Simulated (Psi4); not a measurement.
**Property calculation of CF₂**

- system: CF₂, SMILES F[C]F
- method: CISD/cc-pwCVDZ, RHF, sfX2C (Psi4 1.11)

The geometry comes from this level: GFN2-xTB.

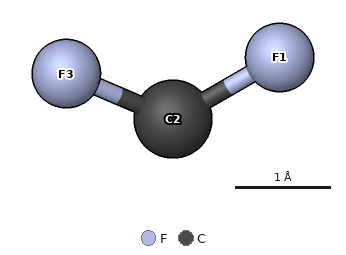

The input geometry (ball-and-stick view, seen at a tilt; atoms are numbered from 1 in the order of the input). Bond lengths as drawn: C–F 1.32 Å.

## Results in brief

- outcome: converged
- total energy: −237.388169 hartree
- SCF energy: −236.832233 hartree
- MP2 energy: −237.431572 hartree
- correlation energy: −0.555936 hartree
- basis functions: 54
- HOMO of the SCF reference: −12.19 eV
- LUMO of the SCF reference: 2.48 eV
- hardware: 1 thread of Intel Xeon @ 2.90GHz (Ice Lake), 128 GiB of memory available, shared host
- wall time: 4.5 s
- peak memory: 0.26 GiB

## The input (calc.py)
```python
import psi4

psi4.set_memory(1600000000)
psi4.set_num_threads(1)
psi4.set_output_file('psi4.out', False)

mol = psi4.geometry("""
0 1
F      0.75010789     1.95170914     0.62884416
C      0.61760029    -0.51434566     0.28294869
F     -1.36770818    -1.43736348    -0.91179286
units bohr
symmetry c1
""")

psi4.set_options(dict(basis='cc-pwCVDZ', scf_type='pk', opdm=True, relativistic='x2c'))

e, wfn = psi4.energy("cisd", molecule=mol, return_wfn=True)
psi4.oeprop(wfn, "MAYER_INDICES", "MULTIPOLE(3)", "WIBERG_LOWDIN_INDICES", "ESP_AT_NUCLEI", title="CISD")
print(f'total energy {e:.8f} hartree = {e * 27.211386:.5f} eV')
for k, v in sorted(psi4.core.scalar_variables().items()):
    print(f'{k:45s} {v:18.10f}')
```

Launch command:
```bash
python calc.py
```

## The program's output
```
Psi4 1.11 release

Relativistic analytic gradients are not implemented yet, re-routing to finite differences.

   => Loading Basis Set <=

    Name: CC-PWCVDZ
    Role: ORBITAL
    Keyword: BASIS

         ---------------------------------------------------------
                                   SCF
                              RHF Reference
                        1 Threads,   1525 MiB Core
         ---------------------------------------------------------

  ==> Geometry <==

    Molecular point group: c1
    Full point group: Cs

    Geometry (in Bohr), charge = 0, multiplicity = 1:

       Center              X                  Y                   Z               Mass
    ------------   -----------------  -----------------  -----------------  -----------------
         F            1.055189931977     1.888530762896     0.000000000000    18.998403162730
         C            0.772330936399    -0.589092898084    -0.000000000000    12.000000000000
         F           -1.543018890937    -1.516440818470     0.000000000000    18.998403162730

  Running in c1 symmetry.

  Rotational constants: A =      4.04077  B =      0.34546  C =      0.31825 [cm^-1]
  Rotational constants: A = 121139.25213  B =  10356.70158  C =   9541.00144 [MHz]
  Nuclear repulsion =   62.216772562637686

  Charge       = 0
  Multiplicity = 1
  Electrons    = 24
  Nalpha       = 12
  Nbeta        = 12

  ==> Algorithm <==

  SCF Algorithm Type is PK.
  DIIS enabled.
  MOM disabled.
  Fractional occupation disabled.
  Guess Type is SAD.
  Energy threshold   = 1.00e-08
  Density threshold  = 1.00e-08
  Integral threshold = 1.00e-12

  ==> Primary Basis <==

  Basis Set: CC-PWCVDZ
    Blend: CC-PWCVDZ
    Number of shells: 24
    Number of basis functions: 54
    Number of Cartesian functions: 57
    Spherical Harmonics?: true
    Max angular momentum: 2

   => Loading Basis Set <=

    Name: (CC-PWCVDZ AUX)
    Role: DECON
    Keyword: BASIS_RELATIVISTIC

  ==> Integral Setup <==

  Using in-core PK algorithm.
   Calculation information:
      Number of atoms:                   3
      Number of AO shells:              24
      Number of primitives:             72
      Number of atomic orbitals:        57
      Number of basis functions:        54

      Integral cutoff                 1.00e-12
      Number of threads:                 1

  Performing in-core PK
  Using 2206710 doubles for integral storage.
  We computed 41702 shell quartets total.
  Whereas there are 45150 unique shell quartets.

  ==> DiskJK: Disk-Based J/K Matrices <==

    J tasked:                  Yes
    K tasked:                  Yes
    wK tasked:                  No
    Memory [MiB]:             1144
    Schwarz Cutoff:          1E-12

 OEINTS: Using relativistic (X2C) overlap, kinetic, and potential integrals.
         ------------------------------------------------------------
         Spin-Free X2C Integrals at the One-Electron Level (SFX2C-1e)
         ------------------------------------------------------------

  ==> X2C Options <==

    Computational Basis: CC-PWCVDZ
    X2C Basis: (CC-PWCVDZ AUX)
    The X2C Hamiltonian will be computed in the X2C Basis

    Comparing only 54 out of 90 elements of H_Dirac

    The 1-norm of |H_X2C - H_Dirac| is: 100.958727952585

    WARNING: The X2C and Dirac Hamiltonians have substatially different eigenvalues!
             This is probably caused by the recontraction of the basis set.

  Minimum eigenvalue in the overlap matrix is 2.7173759812E-02.
  Reciprocal condition number of the overlap matrix is 8.6605342550E-03.
    Using symmetric orthogonalization.

  ==> Pre-Iterations <==

  SCF Guess: Superposition of Atomic Densities via on-the-fly atomic UHF (no occupation information).

   -------------------------
    Irrep   Nso     Nmo
   -------------------------
     A         54      54
   -------------------------
    Total      54      54
   -------------------------

  ==> Iterations <==

                        Total Energy        Delta E     RMS |[F,P]|

   @RHF iter SAD:  -236.11033011474538   -2.36110e+02   0.00000e+00
   @RHF iter   1:  -236.78677699079697   -6.76447e-01   6.53700e-03 DIIS/ADIIS
   @RHF iter   2:  -236.82155445969806   -3.47775e-02   3.40459e-03 DIIS/ADIIS
   @RHF iter   3:  -236.83155856325146   -1.00041e-02   7.13190e-04 DIIS/ADIIS
   @RHF iter   4:  -236.83214782407524   -5.89261e-04   1.58737e-04 DIIS/ADIIS
   @RHF iter   5:  -236.83222345972317   -7.56356e-05   4.61019e-05 DIIS
   @RHF iter   6:  -236.83223268291059   -9.22319e-06   1.30370e-05 DIIS
   @RHF iter   7:  -236.83223344635806   -7.63447e-07   2.18518e-06 DIIS
   @RHF iter   8:  -236.83223346726649   -2.09084e-08   5.47973e-07 DIIS
   @RHF iter   9:  -236.83223346846535   -1.19886e-09   1.57516e-07 DIIS
   @RHF iter  10:  -236.83223346852623   -6.08793e-11   7.76479e-08 DIIS
   @RHF iter  11:  -236.83223346853470   -8.46967e-12   1.01019e-08 DIIS
   @RHF iter  12:  -236.83223346853526   -5.68434e-13   1.99524e-09 DIIS
  Energy and wave function converged.

  ==> Post-Iterations <==

    Orbital Energies [Eh]
    ---------------------

    Doubly Occupied:

       1A    -26.407921     2A    -26.407809     3A    -11.467649
       4A     -1.733289     5A     -1.680847     6A     -0.954801
       7A     -0.829132     8A     -0.783479     9A     -0.765596
      10A     -0.701512    11A     -0.697661    12A     -0.448074

    Virtual:

      13A      0.090972    14A      0.327143    15A      0.364897
      16A      0.638846    17A      0.647210    18A      0.687805
      19A      0.715192    20A      1.286714    21A      1.300804
      22A      1.327954    23A      1.339098    24A      1.352699
      25A      1.508606    26A      1.536616    27A      1.547568
      28A      1.579347    29A      1.852878    30A      2.031572
      31A      2.376558    32A      2.534611    33A      3.893964
      34A      3.895667    35A      3.902179    36A      3.924490
      37A      3.990504    38A      4.070790    39A      4.208316
      40A      4.277869    41A      4.425139    42A      4.486609
      43A     10.285211    44A     10.581021    45A     11.183385
      46A     12.988519    47A     22.999906    48A     23.007516
      49A     23.068369    50A     23.077302    51A     23.147225
      52A     23.306727    53A     24.932997    54A     25.134401

    Final Occupation by Irrep:
              A
    DOCC [    12 ]
    NA   [    12 ]
    NB   [    12 ]

  @RHF Final Energy:  -236.83223346853526

   => Energetics <=

    Nuclear Repulsion Energy =             62.2167725626376864
    One-Electron Energy =                -452.3424725347198319
    Two-Electron Energy =                 153.2934665035468811
    Total Energy =                       -236.8322334685352644

Computation Completed

Properties will be evaluated at   0.000000,   0.000000,   0.000000 [a0]

Properties computed using the SCF density matrix

 Multipole Moments:

 ------------------------------------------------------------------------------------
     Multipole            Electronic (a.u.)      Nuclear  (a.u.)        Total (a.u.)
 ------------------------------------------------------------------------------------

 L = 1.  Multiply by 2.5417464519 to convert [e a0] to [Debye]
 Dipole X            :         -0.4458385            0.2435250           -0.2023135
 Dipole Y            :          0.3408205           -0.1857479            0.1550726
 Dipole Z            :          0.0000000           -0.0000000            0.0000000
 Magnitude           :                                                    0.2549084

 ------------------------------------------------------------------------------------

	total time  =          1 seconds =       0.02 minutes
   => Loading Basis Set <=

    Name: (CC-PWCVDZ AUX)
    Role: DECON
    Keyword: BASIS_RELATIVISTIC

 MINTS: Wrapper to libmints.

   Calculation information:
      Number of threads:                 1
      Number of atoms:                   3
      Number of AO shells:              24
      Number of SO shells:              24
      Number of primitives:             72
      Number of atomic orbitals:        57
      Number of basis functions:        54

      Number of irreps:                  1
      Integral cutoff                 1.00e-12
      Number of functions per irrep: [  54 ]

 OEINTS: Overlap, kinetic, potential, dipole, and quadrupole integrals
         stored in file 35.

      Computing two-electron integrals...done
      Computed 493023 non-zero two-electron integrals.
        Stored in file 33.

        ==> Transform all two-electron integrals <==

	Presorting SO-basis two-electron integrals.
	Sorting File: SO Ints (nn|nn) nbuckets = 1
	Constructing frozen core operators
	Starting first half-transformation.
	Sorting half-transformed integrals.
	First half integral transformation complete.
	Starting second half-transformation.
	Two-electron integral transformation complete.

	total time  =          0 seconds =       0.00 minutes

        **********************************************************
        *                                                        *
        *                   CCSD Integral Sort                   *
        *                                                        *
        **********************************************************

        CC integral sort will use                     37.33 mb

        Number of (ab|cd) temporary files:                2
        Number of (ab|ci) temporary files:                3
        Starting temporary file number:                 270

        Initial sort........done.

        Sort (IJ|KL)........done.
        Sort (IJ|KA) 1/2....done.
        Sort (IJ|KA) 2/2....done.
        Sort (IA|JB)........done.
        Sort (IJ|AB)........done.
        Sort (IA|BC) 1/3....done.
        Sort (IA|BC) 2/3....done.
        Sort (IA|BC) 3/3....done.
        Sort (AB|CD) 1/2....done.
        Sort (AB|CD) 2/2....done.

	total time  =          0 seconds =       0.00 minutes

        *******************************************************
        *                                                     *
        *                        CISD                         *
        *      Singles Doubles Configuration Interaction      *
        *                                                     *
        *                                                     *
        *******************************************************

  ==> Input parameters <==

        Freeze core orbitals?                  no
        Use frozen natural orbitals?           no
        r_convergence:                  1.000e-07
        e_convergence:                  1.000e-06
        Number of DIIS vectors:                 8
        Number of frozen core orbitals:         0
        Number of active occupied orbitals:    12
        Number of active virtual orbitals:     42
        Number of frozen virtual orbitals:      0

  ==> Memory <==

        available memory =                           1525.88 mb
        minimum memory requirements for QCISD =         5.86 mb
        (T) algorithm:                                  4.50 mb (low-memory)
        memory requirements for QCISD(T) =              4.50 mb

  ==> Define tiling <==

        v(ab,cd) diagrams will be evaluated in   1 blocks.
        v(ab,ci) diagrams will be evaluated in   1 blocks over ov2.
        v(ab,ci) diagrams will be evaluated in   1 blocks over ov.

  Allocate cpu memory (    12.64 mb).....done.
  Initialize cpu memory..................done.

  Begin CISD iterations

   Iter  DIIS          Energy       d(Energy)          |d(T)|     time
      0   0 1   -0.5993387172   -0.5993387172    0.2969589993        0
      1   1 1   -0.5356938637    0.0636448535    0.0663792316        0
      2   2 1   -0.5546373156   -0.0189434518    0.0198179748        0
      3   3 1   -0.5558483799   -0.0012110643    0.0038838261        1
      4   4 1   -0.5559255710   -0.0000771911    0.0012927311        0
      5   5 1   -0.5559352273   -0.0000096563    0.0002532741        0
      6   6 1   -0.5559355688   -0.0000003416    0.0000700371        0
      7   7 1   -0.5559355951   -0.0000000263    0.0000155594        0
      8   8 1   -0.5559355964   -0.0000000013    0.0000034690        0
      9   8 2   -0.5559355965   -0.0000000001    0.0000008100        0
     10   8 3   -0.5559355965   -0.0000000000    0.0000002013        0
     11   8 4   -0.5559355965   -0.0000000000    0.0000000575        0

  CISD iterations converged!

  CISD variational energy:      -0.555935596470
  CISD transition energy:       -0.555935597253

        OS SCS-MP2 correlation energy:          -0.537726682809
        SS SCS-MP2 correlation energy:          -0.050411049394
        SCS-MP2 correlation energy:             -0.588137732203
      * SCS-MP2 total energy:                 -237.420371200738

        OS MP2 correlation energy:              -0.448105569008
        SS MP2 correlation energy:              -0.151233148182
        MP2 correlation energy:                 -0.599338717189
      * MP2 total energy:                     -237.431572185725

        OS CISD correlation energy:             -0.431572550783
        SS CISD correlation energy:             -0.124363046470
        CISD correlation energy:                -0.555935596470
      * CISD total energy:                    -237.388169065005

  Total time for CISD iterations:       0.54 s (user)
                                        0.33 s (system)
                                           1 s (total)

  Time per iteration:                   0.05 s (user)
                                        0.03 s (system)
                                        0.09 s (total)

	total time  =          1 seconds =       0.02 minutes

Properties will be evaluated at   0.000000,   0.000000,   0.000000 [a0]

Properties computed using the CISD density matrix

 Multipole Moments:

 ------------------------------------------------------------------------------------
     Multipole            Electronic (a.u.)      Nuclear  (a.u.)        Total (a.u.)
 ------------------------------------------------------------------------------------

 L = 1.  Multiply by 2.5417464519 to convert [e a0] to [Debye]
 Dipole X            :         -0.4938447            0.2435250           -0.2503197
 Dipole Y            :          0.3774218           -0.1857479            0.1916739
 Dipole Z            :          0.0000000           -0.0000000            0.0000000
 Magnitude           :                                                    0.3152758

 L = 2.  Multiply by 1.3450342976 to convert [e a0^2] to [Debye ang]
 Quadrupole XX       :        -47.4691486           35.0279683          -12.4411803
 Quadrupole XY       :        -35.9696001           36.2640513            0.2944512
 Quadrupole XZ       :          0.0000000           -0.0000000            0.0000000
 Quadrupole YY       :        -67.1570408           54.8774534          -12.2795874
 Quadrupole YZ       :         -0.0000000            0.0000000           -0.0000000
 Quadrupole ZZ       :        -10.3859835            0.0000000          -10.3859835
 Traceless XX        :         -5.7984243            5.0594944           -0.7389299
 Traceless YY        :        -25.4863165           24.9089795           -0.5773370
 Traceless ZZ        :         31.2847408          -29.9684739            1.3162669

 L = 3.  Multiply by 0.7117614979 to convert [e a0^3] to [Debye ang^2]
 Octupole XXX        :         12.4710590          -19.7260337           -7.2549747
 Octupole XXY        :         18.9316732          -15.6782414            3.2534317
 Octupole XXZ        :          0.0000000            0.0000000            0.0000000
 Octupole XYY        :         -6.6497678            3.5437726           -3.1059952
 Octupole XYZ        :         -0.0000000            0.0000000           -0.0000000
 Octupole XZZ        :         -1.7156113            0.0000000           -1.7156113
 Octupole YYY        :        -23.3521679           28.0084622            4.6562943
 Octupole YYZ        :          0.0000000            0.0000000            0.0000000
 Octupole YZZ        :          1.3096279           -0.0000000            1.3096279
 Octupole ZZZ        :         -0.0000000           -0.0000000           -0.0000000

 ------------------------------------------------------------------------------------

 Electrostatic potentials at the nuclear coordinates:
 ---------------------------------------------
   Center     Electrostatic Potential (a.u.)
 ---------------------------------------------
    1  F           -26.533970863621
    2  C           -14.571589843814
    3  F           -26.534081700717
 ---------------------------------------------

  Mayer Bond Indices:

  Irrep: 1 Size: 3 x 3

                 1                   2                   3

    1     0.00000000000000     1.14953709178252     0.02726870958164
    2     1.14953709178252     0.00000000000000     1.14920415006150
    3     0.02726870958164     1.14920415006150     0.00000000000000

  Atomic Valences:

 #  #
 Irrep: 1
      1:    1.176805801364156
      2:    2.298741241844023
      3:    1.176472859643139

  Wiberg Bond Indices using Orthogonal Lowdin Orbitals:

  Irrep: 1 Size: 3 x 3

                 1                   2                   3

    1     0.00000000000000     1.65270681065716     0.06251057473199
    2     1.65270681065716     0.00000000000000     1.65219188431276
    3     0.06251057473199     1.65219188431276     0.00000000000000

  Atomic Valences:

 #  #
 Irrep: 1
      1:    1.715217385389147
      2:    3.304898694969914
      3:    1.714702459044745
```

## Standard output
```
total energy -237.38816907 hartree = -6459.66110 eV
CISD CORRELATION ENERGY                            -0.5559355965
CISD OPPOSITE-SPIN CORRELATION ENERGY              -0.4315725508
CISD SAME-SPIN CORRELATION ENERGY                  -0.1243630465
CISD TOTAL ENERGY                                -237.3881690650
CURRENT CORRELATION ENERGY                         -0.5559355965
CURRENT ENERGY                                   -237.3881690650
CURRENT REFERENCE ENERGY                         -236.8322334685
DD SOLVATION ENERGY                                 0.0000000000
ESP AT CENTER 1                                   -26.5339708636
ESP AT CENTER 2                                   -14.5715898438
ESP AT CENTER 3                                   -26.5340817007
HF KINETIC ENERGY                                 236.5758841881
HF POTENTIAL ENERGY                              -473.4081176567
HF TOTAL ENERGY                                  -236.8322334685
HF VIRIAL RATIO                                     2.0010835816
MP2 CORRELATION ENERGY                             -0.5993387172
MP2 DOUBLES ENERGY                                 -0.5993387172
MP2 OPPOSITE-SPIN CORRELATION ENERGY               -0.4481055690
MP2 SAME-SPIN CORRELATION ENERGY                   -0.1512331482
MP2 SINGLES ENERGY                                  0.0000000000
MP2 TOTAL ENERGY                                 -237.4315721857
NUCLEAR REPULSION ENERGY                           62.2167725626
ONE-ELECTRON ENERGY                              -452.3424725347
PCM POLARIZATION ENERGY                             0.0000000000
PE ENERGY                                           0.0000000000
SCF ITERATION ENERGY                             -236.8322334685
SCF ITERATIONS                                     12.0000000000
SCF TOTAL ENERGY                                 -236.8322334685
TWO-ELECTRON ENERGY                               153.2934665035
```

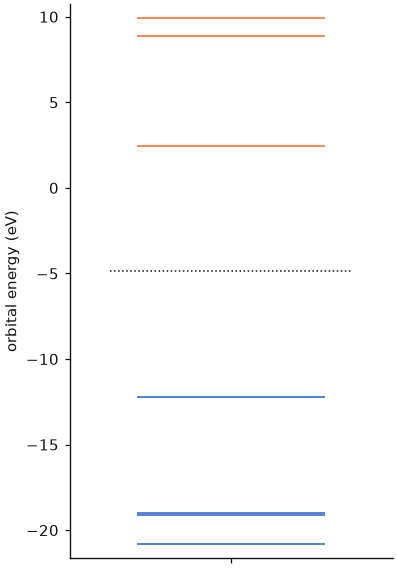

Orbital energies near the frontier (SCF reference); the dotted line parts filled from empty levels, and levels within 0.02 eV of each other stand side by side. Highest filled −12.19 eV, lowest empty 2.48 eV, 14.67 eV apart.
